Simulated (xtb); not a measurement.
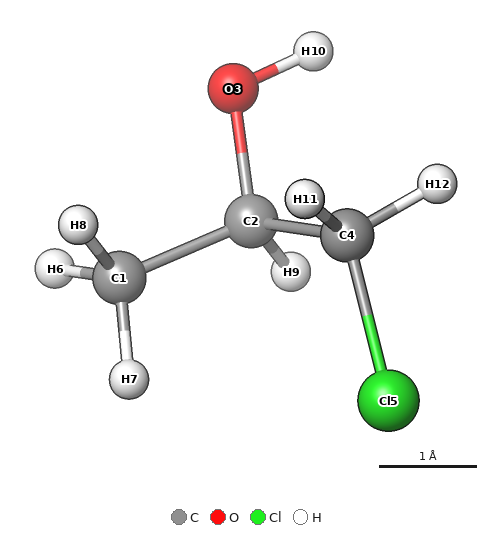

**Figure 1.** The structure (ball-and-stick view, seen at a tilt; atoms are numbered from 1 in the order of the input). Bond lengths as drawn: C–C 1.52 to 1.53 Å, C–Cl 1.78 Å, C–H 1.09 to 1.10 Å, C–O 1.41 Å and H–O 0.96 Å.

Run report: C3H7ClO, calculation of the molecule and its ions

- system: C3H7ClO (1-chloro-2-propanol)
- method: GFN2-xTB (xtb 6.7.1)

The geometry was optimised with GFN2-xTB.

### Input (mol.xyz)
```
12
C3H7ClO
C     -0.68726900     0.70161300     0.97805900
C      0.44170700     0.14096200     0.12320200
O      1.17715800    -0.75776700     0.92471000
C     -0.09958900    -0.59659700    -1.10834500
Cl    -0.84957900     0.54023800    -2.24961200
H     -0.26998700     1.23839800     1.82467500
H     -1.30226000     1.37645800     0.39068100
H     -1.29764500    -0.11552300     1.35299300
H      1.08917800     0.96533400    -0.21611400
H      1.95026100    -1.06824200     0.44140400
H     -0.85789300    -1.32323300    -0.81630400
H      0.70590700    -1.10165100    -1.64534900
```

Launch command:
```bash
xtb --gfn 2 --acc 0.001 --vipea -- mol.xyz > mol.out 2> xtb.err
```

### Output
```
* xtb version 6.7.1
   ID    Z sym.   atoms
    1    6 C      1, 2, 4
    2    8 O      3
    3   17 Cl     5
    4    1 H      6-12

           -------------------------------------------------
          |                Calculation Setup                |
           -------------------------------------------------

          program call               : xtb --gfn 2 --acc 0.001 --vipea -- mol.xyz
          coordinate file            : mol.xyz
          omp threads                :                     1

           -------------------------------------------------
          |                 G F N 2 - x T B                 |
           -------------------------------------------------

      * Hamiltonian:
        H0-scaling (s, p, d)           1.850000    2.230000    2.230000
        zeta-weighting                 0.500000
      * Dispersion:
        s8                             2.700000
        a1                             0.520000
        a2                             5.000000
        s9                             5.000000
      * Repulsion:
        kExp                           1.500000    1.000000
        rExp                           1.000000
      * Coulomb:
        alpha                          2.000000
        third order                    shell-resolved
        anisotropic                    true
        a3                             3.000000
        a5                             4.000000
        cn-shift                       1.200000
        cn-exp                         4.000000
        max-rad                        5.000000

          ...................................................
          :                      SETUP                      :
          :.................................................:
          :  # basis functions                  33          :
          :  # atomic orbitals                  32          :
          :  # shells                           18          :
          :  # electrons                        32          :
          :  max. iterations                   250          :
          :  Hamiltonian                  GFN2-xTB          :
          :  restarted?                      false          :
          :  GBSA solvation                  false          :
          :  PC potential                    false          :
          :  electronic temp.          300.0000000     K    :
          :  accuracy                    0.0010000          :
          :  -> integral cutoff          0.5500000E+02      :
          :  -> integral neglect         0.1000000E-10      :
          :  -> SCF convergence          0.1000000E-08 Eh   :
          :  -> wf. convergence          0.1000000E-06 e    :
          :  Broyden damping             0.4000000          :
          :  net charge                          0          :
          :  unpaired electrons                  0          :
          ...................................................

 iter      E             dE          RMSdq      gap      omega  full diag
   1    -18.7219925 -0.187220E+02  0.381E+00    7.08       0.0  T
   2    -18.7555569 -0.335643E-01  0.214E+00    6.83       1.0  T
   3    -18.7566144 -0.105756E-02  0.949E-01    6.92       1.0  T
   4    -18.7572137 -0.599318E-03  0.161E-01    6.86       1.0  T
   5    -18.7572470 -0.332677E-04  0.102E-01    6.87       1.0  T
   6    -18.7572680 -0.210040E-04  0.490E-02    6.86       1.0  T
   7    -18.7572794 -0.113645E-04  0.269E-02    6.84       1.1  T
   8    -18.7572833 -0.396059E-05  0.133E-02    6.83       2.2  T
   9    -18.7572843 -0.987523E-06  0.477E-03    6.83       6.1  T
  10    -18.7572844 -0.373352E-07  0.147E-03    6.83      19.6  T
  11    -18.7572844 -0.682947E-08  0.697E-04    6.83      41.4  T
  12    -18.7572844 -0.103120E-08  0.334E-04    6.83      86.4  T
  13    -18.7572844 -0.398696E-09  0.121E-04    6.83     239.2  T
  14    -18.7572844 -0.865477E-10  0.543E-05    6.83     532.0  T
  15    -18.7572844 -0.135998E-10  0.389E-06    6.83    7430.0  T
  16    -18.7572844 -0.532907E-13  0.781E-07    6.83   36982.2  T
  17    -18.7572844  0.000000E+00  0.229E-07    6.83  100000.0  T

   *** convergence criteria satisfied after 17 iterations ***

         #    Occupation            Energy/Eh            Energy/eV
      -------------------------------------------------------------
         1        2.0000           -1.0562143             -28.7411
       ...           ...                  ...                  ...
        10        2.0000           -0.4953988             -13.4805
        11        2.0000           -0.4738470             -12.8940
        12        2.0000           -0.4697814             -12.7834
        13        2.0000           -0.4627197             -12.5912
        14        2.0000           -0.4359517             -11.8628
        15        2.0000           -0.4179796             -11.3738
        16        2.0000           -0.4146248             -11.2825 (HOMO)
        17                         -0.1637804              -4.4567 (LUMO)
        18                          0.0075796               0.2063
        19                          0.0149776               0.4076
        20                          0.0208639               0.5677
        21                          0.0210611               0.5731
       ...                                ...                  ...
        32                          0.2719484               7.4001
      -------------------------------------------------------------
                  HL-Gap            0.2508444 Eh            6.8258 eV
             Fermi-level           -0.2892026 Eh           -7.8696 eV

 SCC (total)                   0 d,  0 h,  0 min,  0.013 sec
 SCC setup                      ...        0 min,  0.000 sec (  0.866%)
 Dispersion                     ...        0 min,  0.000 sec (  0.548%)
 classical contributions        ...        0 min,  0.000 sec (  0.193%)
 integral evaluation            ...        0 min,  0.002 sec ( 13.780%)
 iterations                     ...        0 min,  0.007 sec ( 54.722%)
 molecular gradient             ...        0 min,  0.004 sec ( 28.446%)
 printout                       ...        0 min,  0.000 sec (  1.354%)

         :::::::::::::::::::::::::::::::::::::::::::::::::::::
         ::                     SUMMARY                     ::
         :::::::::::::::::::::::::::::::::::::::::::::::::::::
         :: total energy             -18.601921994227 Eh    ::
         :: gradient norm              0.000085270667 Eh/a0 ::
         :: HOMO-LUMO gap              6.825823494813 eV    ::
         ::.................................................::
         :: SCC energy               -18.757276989709 Eh    ::
         :: -> isotropic ES            0.029683727394 Eh    ::
         :: -> anisotropic ES          0.002016679785 Eh    ::
         :: -> anisotropic XC          0.004025139396 Eh    ::
         :: -> dispersion             -0.006526905951 Eh    ::
         :: repulsion energy           0.155354995483 Eh    ::
         :: add. restraining           0.000000000000 Eh    ::
         :: total charge              -0.000000000000 e     ::
         :::::::::::::::::::::::::::::::::::::::::::::::::::::

           -------------------------------------------------
          |        vertical delta SCC IP calculation        |
           -------------------------------------------------

 iter      E             dE          RMSdq      gap      omega  full diag
   1    -18.2067232 -0.182067E+02  0.255E+00    6.83       0.0  T
   2    -18.1959939  0.107293E-01  0.169E+00    6.37       1.0  T
   3    -18.1788559  0.171380E-01  0.280E+00    6.79       1.0  T
   4    -18.2167110 -0.378551E-01  0.140E+00    6.83       1.0  T
   5    -18.2322132 -0.155022E-01  0.642E-01    6.78       1.0  T
   6    -18.2282912  0.392206E-02  0.797E-01    6.86       1.0  T
   7    -18.2332341 -0.494292E-02  0.419E-01    6.84       1.0  T
   8    -18.2334578 -0.223739E-03  0.349E-01    6.92       1.0  T
   9    -18.2341778 -0.719985E-03  0.186E-01    6.95       1.0  T
  10    -18.2344126 -0.234798E-03  0.118E-01    6.99       1.0  T
  11    -18.2345359 -0.123303E-03  0.593E-02    7.02       1.0  T
  12    -18.2345438 -0.784337E-05  0.373E-02    7.02       1.0  T
  13    -18.2345473 -0.350150E-05  0.217E-02    7.02       1.3  T
  14    -18.2345465  0.779288E-06  0.154E-02    7.02       1.9  T
  15    -18.2345468 -0.355377E-06  0.675E-03    7.03       4.3  T
  16    -18.2345473 -0.423610E-06  0.337E-03    7.03       8.6  T
  17    -18.2345473 -0.837006E-07  0.252E-03    7.03      11.4  T
  18    -18.2345474 -0.414088E-07  0.135E-03    7.03      21.4  T
  19    -18.2345474 -0.400479E-08  0.669E-04    7.03      43.1  T
  20    -18.2345474 -0.879705E-09  0.469E-04    7.03      61.6  T
  21    -18.2345474 -0.493138E-09  0.144E-04    7.03     200.9  T
  22    -18.2345474 -0.539551E-10  0.305E-05    7.03     945.7  T
  23    -18.2345474 -0.839862E-11  0.309E-06    7.03    9335.0  T
  24    -18.2345474 -0.888178E-13  0.112E-06    7.03   25843.4  T
  25    -18.2345474  0.177636E-13  0.836E-07    7.03   34549.1  T
  26    -18.2345474 -0.142109E-13  0.797E-07    7.03   36217.1  T
     SCC iter.                  ...        0 min,  0.010 sec
     gradient                   ...        0 min,  0.004 sec
------------------------------------------------------------------------
empirical IP shift (eV):    4.8455
delta SCC IP (eV):    9.3789
------------------------------------------------------------------------
           -------------------------------------------------
          |        vertical delta SCC EA calculation        |
           -------------------------------------------------

 iter      E             dE          RMSdq      gap      omega  full diag
   1    -18.7101397 -0.187101E+02  0.301E+00    4.23       0.0  T
   2    -18.7814932 -0.713534E-01  0.235E+00    4.01       1.0  T
   3    -18.7911399 -0.964671E-02  0.176E+00    3.88       1.0  T
   4    -18.8011010 -0.996108E-02  0.117E+00    3.59       1.0  T
   5    -18.8065454 -0.544439E-02  0.730E-01    3.88       1.0  T
   6    -18.8087021 -0.215679E-02  0.387E-01    3.98       1.0  T
   7    -18.8092521 -0.549901E-03  0.123E-01    4.11       1.0  T
   8    -18.8093110 -0.589684E-04  0.569E-02    4.10       1.0  T
   9    -18.8093163 -0.527878E-05  0.131E-02    4.10       2.2  T
  10    -18.8093170 -0.657561E-06  0.648E-03    4.10       4.5  T
  11    -18.8093170 -0.530367E-07  0.353E-03    4.11       8.2  T
  12    -18.8093171 -0.468751E-07  0.202E-03    4.10      14.3  T
  13    -18.8093171 -0.863486E-08  0.116E-03    4.10      24.9  T
  14    -18.8093171 -0.626818E-08  0.243E-04    4.10     118.7  T
  15    -18.8093171 -0.988010E-11  0.158E-04    4.10     182.8  T
  16    -18.8093171 -0.300417E-10  0.109E-05    4.10    2653.6  T
  17    -18.8093171 -0.127898E-12  0.515E-06    4.10    5605.1  T
  18    -18.8093171 -0.461853E-13  0.221E-06    4.10   13079.7  T
  19    -18.8093171  0.248690E-13  0.884E-07    4.10   32661.6  T
  20    -18.8093171 -0.248690E-13  0.469E-07    4.10   61494.0  T
     SCC iter.                  ...        0 min,  0.008 sec
     gradient                   ...        0 min,  0.004 sec
------------------------------------------------------------------------
empirical EA shift (eV):    4.8455
delta SCC EA (eV):   -3.4296
------------------------------------------------------------------------
           -------------------------------------------------
          |                Property Printout                |
           -------------------------------------------------

    * Orbital Energies and Occupations

         #    Occupation            Energy/Eh            Energy/eV
      -------------------------------------------------------------
         1        2.0000           -0.8251085             -22.4523
       ...           ...                  ...                  ...
         5        2.0000           -0.4203739             -11.4390
         6        2.0000           -0.3960451             -10.7769
         7        2.0000           -0.3602000              -9.8015
         8        2.0000           -0.3498578              -9.5201
         9        2.0000           -0.3203224              -8.7164
        10        2.0000           -0.3163783              -8.6091
        11        2.0000           -0.3065230              -8.3409
        12        2.0000           -0.2771002              -7.5403
        13        2.0000           -0.2550762              -6.9410
        14        2.0000           -0.2420774              -6.5873
        15        2.0000           -0.1717065              -4.6724
        16        2.0000           -0.1706084              -4.6425
        17        1.0000            0.0611117               1.6629 (HOMO)
        18                          0.2119537               5.7676 (LUMO)
        19                          0.2561954               6.9714
        20                          0.2633217               7.1653
        21                          0.2854584               7.7677
        22                          0.2860532               7.7839
        23                          0.2888411               7.8598
        24                          0.2941865               8.0052
        25                          0.3147871               8.5658
        26                          0.3270722               8.9001
        27                          0.3457852               9.4093
        28                          0.3823943              10.4055
       ...                                ...                  ...
        32                          0.4603513              12.5268
      -------------------------------------------------------------
                  HL-Gap            0.1508420 Eh            4.1046 eV
             Fermi-level            0.0408922 Eh            1.1127 eV

     #   Z          covCN         q      C6AA      α(0)
     1   6 C        3.754    -0.080    22.085     6.701
     2   6 C        3.749     0.137    18.427     6.122
     3   8 O        1.656    -0.496    22.812     6.448
     4   6 C        3.714    -0.020    21.068     6.558
     5  17 Cl       0.915    -0.660   121.745    16.880
     6   1 H        0.925     0.001     3.047     2.730
     7   1 H        0.925     0.043     2.414     2.429
     8   1 H        0.925     0.019     2.744     2.590
     9   1 H        0.923    -0.034     3.728     3.019
    10   1 H        0.805     0.254     0.876     1.470
    11   1 H        0.925    -0.076     4.778     3.418
    12   1 H        0.924    -0.087     5.124     3.540

 Mol. C6AA /au·bohr⁶  :       1728.992163
 Mol. C8AA /au·bohr⁸  :      43294.908885
 Mol. α(0) /au        :         61.906326

Wiberg/Mayer (AO) data.
largest (>0.10) Wiberg bond orders for each atom

 ---------------------------------------------------------------------------
     #   Z sym  total        # sym  WBO       # sym  WBO       # sym  WBO
 ---------------------------------------------------------------------------
     1   6 C    3.999 --     2 C    1.007     6 H    0.988     8 H    0.988
                             7 H    0.984
     2   6 C    3.930 --     4 C    1.013     1 C    1.007     9 H    0.962
                             3 O    0.922
     3   8 O    1.925 --     2 C    0.922    10 H    0.912
     4   6 C    3.712 --     2 C    1.013    11 H    0.978    12 H    0.974
                             5 Cl   0.686
     5  17 Cl   0.750 --     4 C    0.686
     6   1 H    1.000 --     1 C    0.988
     7   1 H    0.998 --     1 C    0.984
     8   1 H    1.000 --     1 C    0.988
     9   1 H    0.999 --     2 C    0.962
    10   1 H    0.935 --     3 O    0.912
    11   1 H    0.994 --     4 C    0.978
    12   1 H    0.992 --     4 C    0.974
 ---------------------------------------------------------------------------

Topologies differ in total number of bonds
Writing topology from bond orders to xtbtopo.mol

molecular dipole:
                 x           y           z       tot (Debye)
 q only:        0.899      -0.108       2.562
   full:        1.702      -1.045       3.462      10.158
molecular quadrupole (traceless):
                xx          xy          yy          xz          yz          zz
 q only:        7.130       0.715       6.184      -8.163       4.036     -13.314
  q+dip:       11.219       4.345       9.777     -15.312      12.140     -20.997
   full:       11.108       3.527       9.661     -14.899      11.553     -20.769

           -------------------------------------------------
          | TOTAL ENERGY              -18.653954686664 Eh   |
          | GRADIENT NORM               0.245777407033 Eh/α |
          | HOMO-LUMO GAP               4.104619596399 eV   |
           -------------------------------------------------

------------------------------------------------------------------------
------------------------------------------------------------------------
 total:
 *  cpu-time:     0 d,  0 h,  0 min,  0.069 sec
 * ratio c/w:     1.000 speedup
 SCF:
 *  cpu-time:     0 d,  0 h,  0 min,  0.042 sec
 * ratio c/w:     1.000 speedup
```

### Standard error
```
normal termination of xtb
```

### Summary

- outcome: converged
- electrons treated: 32
- total energy: −18.601922 hartree
- dispersion energy: −0.006527 hartree
- basis functions: 33
- hardware: 1 thread of Intel Xeon @ 2.70GHz, 189 GiB of memory available, shared host
- peak memory: 0.071 GiB
